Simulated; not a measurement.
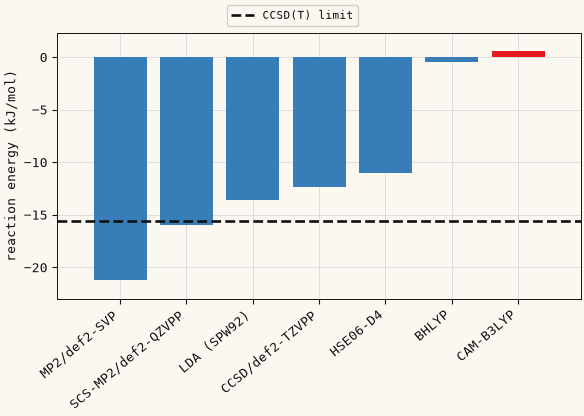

Electronic reaction energy of CH₃FZn (F[CH2][ZnH]) + NH₃ (N) → CH₅NZn (N[CH2][ZnH]) + HF (F) (SMILES in brackets) at several levels (functionals in def2-TZVPP unless a basis is named), isolated molecules at PBE0-D4 triple-zeta geometries, minima by their frequencies, no zero-point or thermal terms. The line is frozen-core CCSD(T) at the basis limit (MP2 extrapolated from triple and quadruple zeta, plus CCSD(T) less MP2 in a smaller set). Choice of cores on heavy atoms: Zn/Cu 3s3p. No dispersion term is added to BHLYP and CAM-B3LYP. The distance of MP2/def2-SVP, SCS-MP2/def2-QZVPP and CCSD/def2-TZVPP to the limit includes basis error.

Q: Which level comes closest to the line (CCSD(T) limit), and which misses most?

A: Closest SCS-MP2/def2-QZVPP (−16.0 kJ/mol), against −15.6 kJ/mol; farthest CAM-B3LYP (0.6 kJ/mol).

Q: Give the values.

A:
| level | kJ/mol | less CCSD(T) limit |
| --- | --- | --- |
| MP2/def2-SVP | −21.2 | −5.7 |
| SCS-MP2/def2-QZVPP | −16.0 | −0.4 |
| LDA (SPW92) | −13.6 | 1.9 |
| CCSD/def2-TZVPP | −12.3 | 3.3 |
| HSE06-D4 | −11.0 | 4.6 |
| BHLYP | −0.4 | 15.1 |
| CAM-B3LYP | 0.6 | 16.1 |
| CCSD(T) limit | −15.6 | 0.0 |

Note: no scalar relativity up to krypton.
